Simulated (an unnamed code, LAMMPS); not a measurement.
# Convergence of a linear-scaling basis for glassy 44SiO2-26Al2O3-15K2O-15CaO (mol %) (91 atoms), part 2 of 2

Wanted: errors and times of a linear-scaling basis for glassy 44SiO2-26Al2O3-15K2O-15CaO (mol %) (91 atoms). A setting counts as converged where the r.m.s. difference of forces stays under 1 % of the r.m.s. force.

unnamed code; Kohn-Sham DFT, PBE, PAW (set soft_2), plane waves.

The cell: 12 Si, 14 Al, 8 K, 4 Ca and 53 O. The quench rate of 25 K/ps is many orders above laboratory rates. The network of bonds at the start is that of the classical potential that made the cell. Only the Γ point is sampled, in a cell whose shortest periodic width is 11 Å.

So far. Step 4 (Support functions low): Forces differ from the reference by 0.62 meV/Å r.m.s., 0.079 % of their size, well within a tolerance of 1 %; the energy by -4.4 meV/atom. It took 89 s and 12 cycles; the reference's time can't be set against it, since the two runs asked for unlike analyses.

## Step 5: Support functions medium

The cell is solved in localised support functions. Besides, the program derives a nominal cutoff of 464 eV for this run, against the reference's 420.

This step: Kohn-Sham DFT, PBE, PAW (set soft_2), localised support functions (medium) (unnamed code).

input.yaml

```yaml
crystal:
  lattice:
    - [10.72837, 0.0, 0.0]
    - [0.0, 10.72837, 0.0]
    - [0.0, 0.0, 10.72837]
  atoms:
    [... the 91 atom lines of step 3 ...]
kpoints:
  mp_grid: { grid: [1, 1, 1] }
hamiltonian:
  xc: pbe
scf:
  occupations: { method: fixed }
  eigensolver: { kind: { support_functions: { accuracy: medium } } }
  max_iter: 150
output:
  forces: true
  eigenvalues: true
```

The run is started by

```bash
dft run input.yaml --threads 4 --pin off --max-ram 8192MiB --backend cpu --events-out ev --progress --plain --runs-dir out
```

Numbers of over 12 decimals in the logs are rounded to 6 here.

What it wrote:

```text
[...]
Warning: basis.ecutwfc = 464 eV, auto-derived: no grid that the accuracy of the support functions lays serves the files at the lower one that their records recommend; a deck with other species or settings can derive another value
[...]
Crystal: 91 atoms, lattice volume = 1234.813 Å³
Basis set: ecut = 464 eV, 28113 PW (Γ), exchange–correlation on 160×160×160 points (8 copies of the dense FFT grid, shifted against one another)
Bands: 312, of which v1, the nominal top of the filled ones, is band 260 counted from 1 (259 counted from 0)
Symmetry: 1 space group operations
k-points: 1
[...]
SCF iter   1: F=—  HF=-64892.709551 eV  |F-HF|=—  |Δ(HF+E_count)|=         —  Δρ=9.83e-2  dr2=1.34e2  ethr=1.00e-1
[...]
SCF iter  13: F=—  HF=-64910.351599 eV  |F-HF|=—  |Δ(HF+E_count)|=   1.89e-3  Δρ=1.30e-5  dr2=3.03e-6  ethr=2.27e-9  κ⁻¹=1.7e-5(r=7)
SCF iter  14: F=-64910.351599 eV  HF=-64910.351599 eV  |F-HF|=1.97e-7  |Δ(HF+E_count)|=   3.49e-7  Δρ=4.81e-6  dr2=5.59e-7  ethr=5.82e-10
SCF 1 converged in 14 iterations: F = -64910.375203 eV  dr2 = 5.59e-7
[...]
SCF converged after 14 iterations
[...]
Free energy (F): -64910.375203 eV
[...]
Internal energy: -64910.375203 eV  (E = F + TS)
E sigma→0 (E₀):  -64910.375203 eV
Fermi energy:    4.674796 eV
[...]
Σ components = -64910.375203   (vs F -64910.375203, Δ=0.00e0)
--- Forces (eV/Å), atoms counted from 1 ---
  atom   1  Si     0.02555952    -1.62855755    -1.14348477
  atom   2  Si     0.60380349    -0.65457389    -0.98251693
  atom   3  Si     0.67180804     0.45184068    -0.04781845
  atom   4  Si     0.79098565     0.38213179    -0.08352197
[...]
atom  91  O      0.69245672    -0.38419564     1.24111961
  max |Σ_I F_I| component: 2.73e-3 eV/Å
--- Band table (eV) ---
[...]
```

Wall time 97 s (4 threads of Arm Neoverse V2, shared host); peak memory 3.5 GiB.

Keys that differ from the reference: support_functions.accuracy = "medium" and scf.max_iter = 150.

Forces differ from the reference by 0.56 meV/Å r.m.s., 0.071 % of their size, well within a tolerance of 1 %; the energy by -4.4 meV/atom. It took 97 s and 14 cycles; the reference's time can't be set against it, since the two runs asked for unlike analyses.

## Step 6: Support functions medium, radius 3.1 Å

The radius confines each support function; a larger one gives more freedom and more work per atom.

input.yaml, the sections that differ from step 5:

```yaml
scf:
  occupations: { method: fixed }
  eigensolver: { kind: { support_functions: { accuracy: medium, radius: 3.1 } } }
  max_iter: 150
# crystal, kpoints, hamiltonian, output: as in step 5
```

What it wrote:

```text
Warning: scf.eigensolver.kind.support_functions: disabling space-group detection — the functions' gradient is summed over unrotated k-points, so no spatial operation reduces the k-mesh or symmetrises the density; time reversal is kept, so that k and −k are solved as one point where they differ and the mesh holds both, and exact exchange and, on two spinor components, a DFT+U term hold to it where the run has them: [...]
Warning: basis.ecutwfc = 464 eV, auto-derived: no grid that the accuracy of the support functions lays serves the files at the lower one that their records recommend; a deck with other species or settings can derive another value
settings of this run that can trade accuracy for cost: scf.eigensolver.kind.support_functions [...]
Engine: dft, aarch64-unknown-linux-gnu
Pseudopotentials: kind: paw
Pseudopotential: Si, paw, valence charge 4, recommended cutoff 420 eV (normal), Si.paw
Pseudopotential: Al, paw, valence charge 3, recommended cutoff 420 eV (normal), Al.paw
Pseudopotential: K, paw, valence charge 9, recommended cutoff 420 eV (normal), K.paw
Pseudopotential: Ca, paw, valence charge 10, recommended cutoff 420 eV (normal), Ca.paw
Pseudopotential: O, paw, valence charge 6, recommended cutoff 420 eV (normal), O.paw
[... 5 lines on functional and potentials left out ...]
Error: SCF: the radius of support functions is under 3.47 Å, the least for these sites at the functions' level (scf.eigensolver.kind.support_functions.accuracy). Use scf.eigensolver.kind: auto, or type scf.eigensolver.kind.support_functions.radius at least as long, [...]
```

Wall time 6.3 s (4 threads); peak memory 0.34 GiB.

The program refuses radii under 3.47 Å for these atoms at this level.

## Step 7: With scf.eigensolver.kind = "davidson"

Changed here: scf.eigensolver.kind = "davidson".

This step: Kohn-Sham DFT, PBE, PAW (set soft_2), plane waves (unnamed code).

input.yaml, the sections that differ from step 6:

```yaml
scf:
  occupations: { method: fixed }
  eigensolver: { kind: davidson }
output:
  forces: true
  stress: true
  populations: true
  dos:
    method: { smearing: { sigma: 0.1 } }
    de: 0.1
    projected: { site_lists: { Al: [Al], Ca: [Ca], K: [K], O: [O], Si: [Si] } }
  eigenvalues: true
# crystal, kpoints, hamiltonian: as in step 6
```

What it wrote:

```text
[...]
davidson cushion auto → on  (no smearing: the cushion is to keep the highest requested band from converging to the state above it; pin scf.eigensolver.cushion to override)
Crystal: 91 atoms, lattice volume = 1234.813 Å³
Basis set: ecut = 420 eV, 24111 PW (Γ), exchange–correlation on 144×144×144 points (8 copies of the dense FFT grid, shifted against one another)
Bands: 351, of which v1, the nominal top of the filled ones, is band 260 counted from 1 (259 counted from 0)
Symmetry: 1 space group operations
[...]
k-points: 1
[...]
SCF iter   1: F=—  HF=-64909.952423 eV  |F-HF|=—  |Δ(HF+E_count)|=         —  Δρ=1.93e-3  dr2=6.68e-2  ethr=1.77e-3  ⟨swp⟩=12.0  Hψ=2183  notcnv=0
[...]
SCF iter   8: F=—  HF=-64909.974291 eV  |F-HF|=—  |Δ(HF+E_count)|=   1.87e-6  Δρ=8.96e-6  dr2=8.50e-7  ethr=3.68e-10  ⟨swp⟩=5.0  Hψ=1136  notcnv=0
SCF iter   9: F=-64909.974291 eV  HF=-64909.974291 eV  |F-HF|=4.17e-8  |Δ(HF+E_count)|=   3.34e-8  Δρ=1.93e-6  dr2=4.54e-8  ethr=1.64e-10  ⟨swp⟩=4.0  Hψ=1022  notcnv=0
SCF 1 converged in 9 iterations: F = -64909.974291 eV  dr2 = 4.54e-8
  Residual-converged pass: ⟨swp⟩=3.0  Hψ=691  notcnv=0  max |occ|·‖R‖ = 6.4e-6 eV (tolerance 6.7e-6 eV)  dr2=4.64e-8  dr2_onsite=1.67e-9  max |Δocc| = 0.0e0
[...]
SCF converged after 9 iterations
Free energy (F): -64909.974291 eV
[...]
Internal energy: -64909.974291 eV  (E = F + TS)
E sigma→0 (E₀):  -64909.974291 eV
Fermi energy:    4.674419 eV
[...]
Σ components = -64909.974291   (vs F -64909.974291, Δ=0.00e0)
--- Forces (eV/Å), atoms counted from 1 ---
  atom   1  Si     0.02610356    -1.62778878    -1.14336402
  atom   2  Si     0.60372071    -0.65426827    -0.98245303
  atom   3  Si     0.67186089     0.45235366    -0.04850169
  atom   4  Si     0.79122746     0.38108221    -0.08323254
[...]
atom  91  O      0.69176782    -0.38522578     1.24098641
  max |Σ_I F_I| component: 1.03e-4 eV/Å
--- Stress (GPa, compression-positive) ---
        6.202230      -0.578516       0.944681
       -0.578513       7.476291      -0.747277
        0.944692      -0.747270       8.185646
  P = ⅓ Tr σ = 7.2881 GPa (72.881 kbar)
--- Band table (eV) ---
[...]
--- Löwdin populations: 91 sites ---
  site symbol       q [e]
     0     Si      2.2755
     1     Si      2.2884
     2     Si      2.2754
[...]
90      O      6.8754
  spilling = 0.010904 (of n_electrons = 520.000000)
```

It took 28 s on 4 threads; peak memory 1.6 GiB.

Forces differ from the reference by 0.005 meV/Å r.m.s., 7.0e-4 % of their size, well within a tolerance of 1 %. It took 28 s and 9 cycles; the reference's time can't be set against it, since the two runs asked for unlike analyses.

## Step 8: What each setting buys

Each row is set against the plane-wave reference (Kohn-Sham DFT, PBE, PAW (set soft_2), plane waves; r.m.s. force component 0.786 eV/Å). Energies are set beside the reference only for runs with its functional, potentials and electron count. Times are for 4 threads of Arm Neoverse V2, shared host. The reference's time includes the DOS, ELF, the stress and grids, which some other runs skip.

```tsv
run	Δ force, r.m.s. (meV/Å)	share of r.m.s. force (%)	Δ energy (meV/atom)	Δ pressure (GPa)	Δ gap (eV)	cycles	time	host memory (GiB)
reference	-	-	-	-	-	9	17 s	1.5
support functions low	0.621	0.079	-4.39	-	2.0e-4	12	89 s	3.4
support functions medium	0.559	0.0711	-4.41	-	-1.0e-4	14	97 s	3.5
scf.eigensolver.kind = "davidson"	0.005	7.0e-4	0	0	0	9	28 s	1.6
```

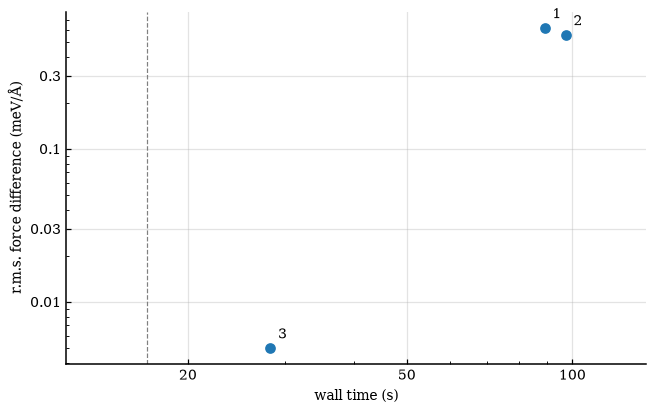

Force difference from the reference against wall time; the dashed line marks the reference's time. Points: 1 support functions low; 2 support functions medium; 3 scf.eigensolver.kind = "davidson".

## Step 9: What the reference run shows

With the settings judged, the reference run is read for its physics.

Length of the force by element:

```tsv
element	coordination	atoms	mean length of the force (eV/Å)	spread	least	most
Al	all	14	1.08	0.334	0.225	1.53
Ca	all	4	0.814	0.211	0.508	1.10
K	all	8	0.410	0.167	0.120	0.611
O	all	53	1.42	0.573	0.370	3.29
Si	all	12	1.26	0.466	0.441	2.21
```

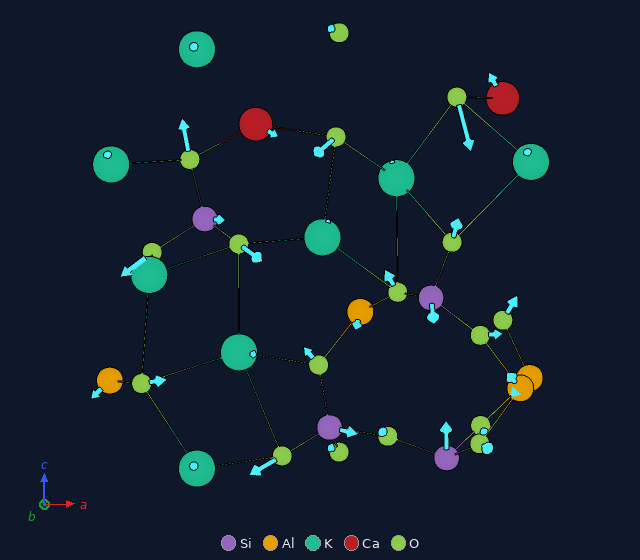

Forces as arrows; the longest in the cell is 3.29 eV/Å. Drawn is a slice 4 Å thick, seen along the normal of the ac plane. Bonds to atoms that aren't drawn are left out.

Intrinsic-atomic-orbital charges by element:

```tsv
element	coordination	atoms	mean charge (e)	spread	least	most
Al	all	14	1.31	0.0404	1.24	1.40
Ca	all	4	1.80	0.0199	1.77	1.82
K	all	8	0.879	0.0137	0.861	0.899
O	all	53	-0.993	0.0836	-1.22	-0.889
Si	all	12	1.67	0.0447	1.55	1.71
```

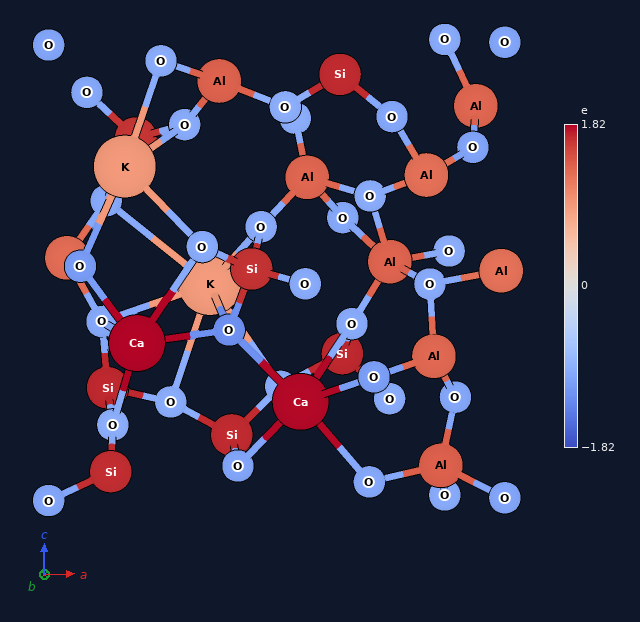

Atoms coloured by intrinsic-atomic-orbital charge. Drawn is a slice 5 Å thick, seen along the normal of the ac plane. Bonds to atoms that aren't drawn are left out.

Density of states as counts of states in windows of 1 eV (from the Fermi level), total and the larger projections:

```tsv
from (eV)	to (eV)	total	O p
-10	-9	3.2	2.2
-9	-8	5.1	3.5
-8	-7	10.5	7.4
-7	-6	18.7	14.1
-6	-5	26.3	20.5
-5	-4	37.5	30.4
-4	-3	52.5	44.9
-3	-2	60.5	55.4
-2	-1	60.7	57.3
-1	0	40.2	38.5
0	1	2.7	2.6
1	3	0.0	0.0
3	4	2.4	0.1
4	5	6.2	0.4
```

With fixed occupations the program's Fermi level is the highest filled level; weight inside the gap is the broadening of levels at its edges.

Between -26 and -10 eV lie 178 more states.

The stored curve holds about 496 of the 520 electrons; the rest, give or take the few that broadening carries across the Fermi level, lie in deeper levels below its range.

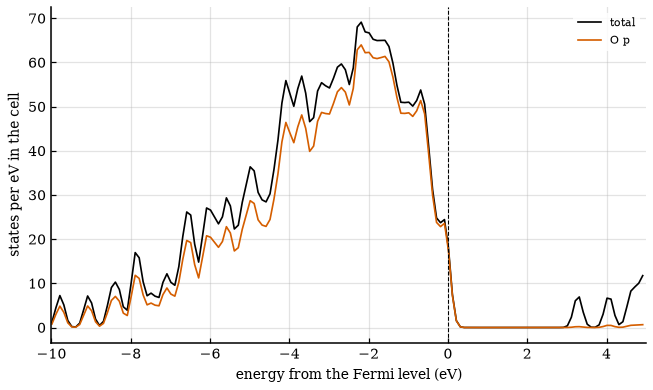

Total and projected density of states, with the broadening of the input.

The levels nearest the highest filled one (over half full), pooled over k-points and spins:

```tsv
level less the highest filled one (eV)	occupation
-0.365	2
-0.332	2
-0.207	2
-0.109	2
-0.0615	2
0	2
3.28	0
4.06	0
4.62	0
4.83	0
5.02	0
5.11	0
```

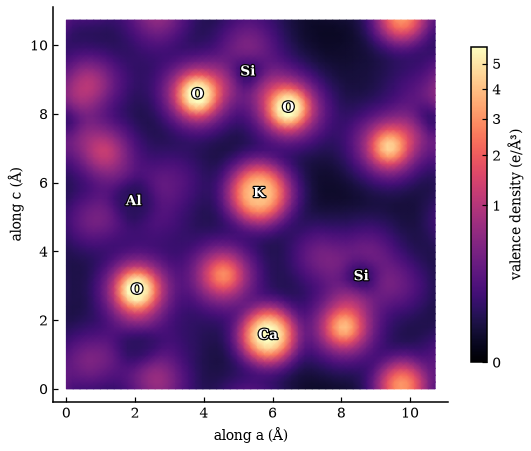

Valence density in the ac plane at fractional y = 0.387, with atoms of Si and Al and K and Ca and O within 0.2 Å of it. It is the smooth field of the valence electrons, not physical close to the nuclei. The map starts off the cell's origin, so that atoms lie inside it. The colour scale is stretched toward low values.

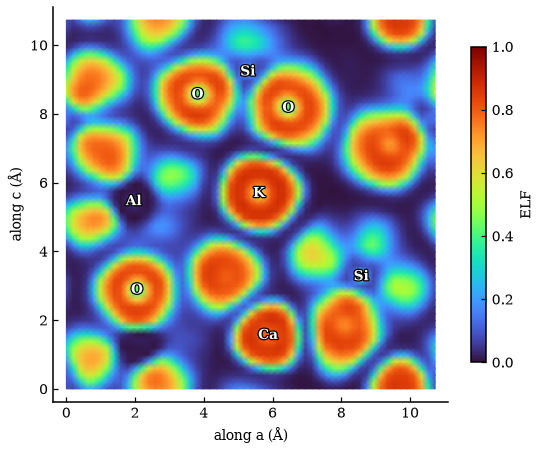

ELF in the ac plane at fractional y = 0.387, with atoms of Si and Al and K and Ca and O within 0.2 Å of it. It is the smooth field of the valence electrons, not physical close to the nuclei. The map starts off the cell's origin, so that atoms lie inside it.

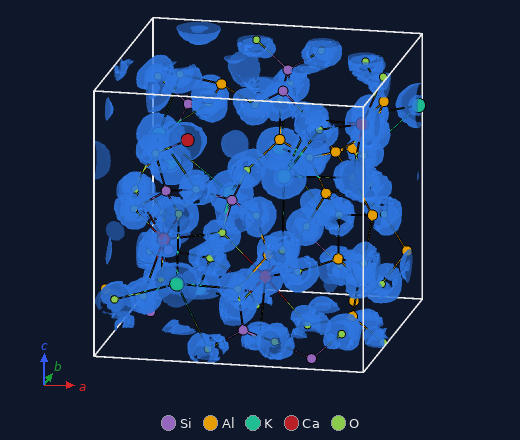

Surface of ELF = 0.81. Bonds to atoms that aren't drawn are left out.

Mean intrinsic-atomic-orbital charges: Al +1.31, Ca +1.80, K +0.88, O -0.99, Si +1.67 e.

## Step 10: Local order

Bonds and neighbours are counted at the geometry of the runs.

Density 2.74 g/cm³, 13.57 Å³ an atom.

Pair distribution functions g(r), in bins of 0.2 Å:

```tsv
r (Å)	total	O-O	O-Al	O-Si	O-K	O-Ca	Al-Al
1.50	0.86	0.00	0.00	5.65	0.00	0.00	0.00
1.70	3.10	0.00	9.90	8.66	0.00	0.00	0.00
1.90	0.38	0.00	2.12	0.00	0.00	0.00	0.00
2.10	0.06	0.00	0.32	0.00	0.00	0.00	0.00
2.30	0.24	0.00	0.00	0.00	0.00	4.68	0.00
2.50	0.71	1.66	0.21	0.00	0.35	1.53	0.00
2.70	1.85	4.06	0.00	0.00	2.87	2.20	2.05
2.90	1.07	1.55	0.23	0.09	2.75	0.55	4.67
3.10	1.03	1.13	0.83	0.08	0.59	0.96	2.16
3.30	0.99	0.61	0.55	0.36	0.84	0.41	3.25
3.50	0.90	0.71	1.20	1.19	0.84	0.00	0.40
3.70	0.98	0.54	1.74	1.14	0.68	1.01	0.76
3.90	1.05	0.66	1.65	1.96	0.23	0.00	0.96
4.10	1.12	0.69	1.38	2.02	0.82	1.24	0.60
4.30	1.11	0.61	1.79	1.54	1.32	1.65	1.35
4.50	0.93	0.81	1.34	0.68	1.27	1.49	0.24
4.70	1.08	1.29	0.69	0.81	1.42	1.47	0.45
4.90	0.94	1.45	0.52	0.61	1.01	0.78	1.26
5.10	1.06	1.53	0.66	0.74	0.94	1.08	0.76
5.30	1.10	1.33	0.73	1.02	0.95	0.91	1.95
```

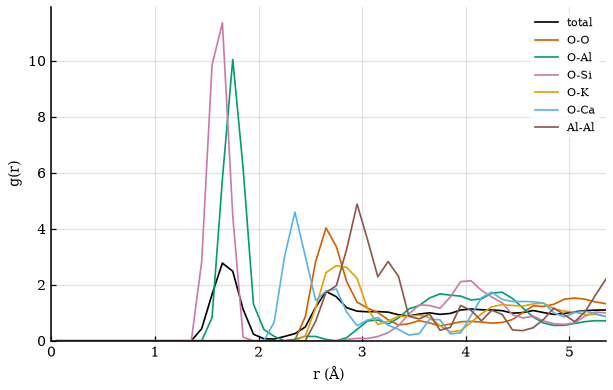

Pair distribution functions, lightly smoothed.

Local excerpt of 8 atoms (numbers count through the whole input) about O85, which bears the longest force; x, y, z are measured from there.

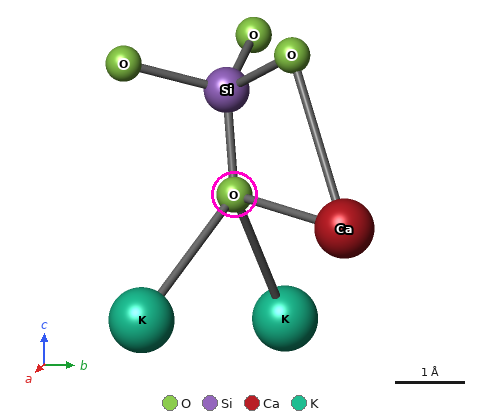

The atoms of the table, within 2.7 Å (arrows a, b, c point along x, y, z); some may hide others; the central atom is ringed.

```tsv
atom	x	y	z	distance (Å)	intrinsic-atomic-orbital charge (e)	Fx	Fy	Fz (eV/Å)
O85	0.00	0.00	0.00	0.00	-1.17	0.84	0.56	-3.13
Si11	-0.27	-0.17	1.51	1.54	1.69	0.06	1.34	1.75
Ca37	1.31	1.88	-0.21	2.30	1.81	-0.52	-0.12	0.96
O51	0.67	0.99	2.24	2.54	-0.98	0.19	0.42	-0.33
O70	0.48	-1.57	1.99	2.58	-0.91	0.53	-1.18	-0.26
K30	1.82	-1.05	-1.58	2.63	0.86	-0.14	-0.44	0.33
K32	-1.51	0.48	-2.11	2.64	0.87	-0.06	0.07	0.25
O48	-1.77	-0.04	2.06	2.72	-0.89	-0.36	-0.64	0.32
```

## Step 11: What came out

```
free energy per atom                             : -713.2964 eV/atom
pressure                                         : 7.288 GPa
r.m.s. force component                           : 0.786 eV/Å
gap (highest filled to lowest empty level) : 3.278 eV
wall time of the 4 DFT runs                      : 3.9 min
```

What this shows: Against plane waves at 420 eV, the forces differ by 0.56 meV/Å (0.071 %) with support functions medium. At 91 atoms the fastest of the runs at a preset level, support functions low, takes roughly 5.3 times the time of plane waves (whose run also made extra analyses, so the like-for-like ratio is larger), in 12 SCF cycles against 9. Differences between support functions and plane waves include what basis error the plane-wave run still has.

The highest filled and lowest empty levels differ by 3.28 eV (at Γ alone); a semilocal functional tends to put such gaps too low. In a disordered cell it changes from sample to sample, and tail or defect levels can set it.

Caveats: The geometry was minimised with a classical potential after classical dynamics and isn't relaxed at this level: its force components are 0.79 eV/Å r.m.s. The pressure of 7.3 GPa belongs to a cell and atoms that aren't relaxed at this level.

[Logs are printed without paths, hosts, clocks, repeated set-up lines and the standing remarks that a program may print on its own settings, such as how far it seeks lower states.]

[Hosts, paths, dates, database ids (printed as entryN), source tags and the programs' standing remarks are cut or masked in the printed files.]
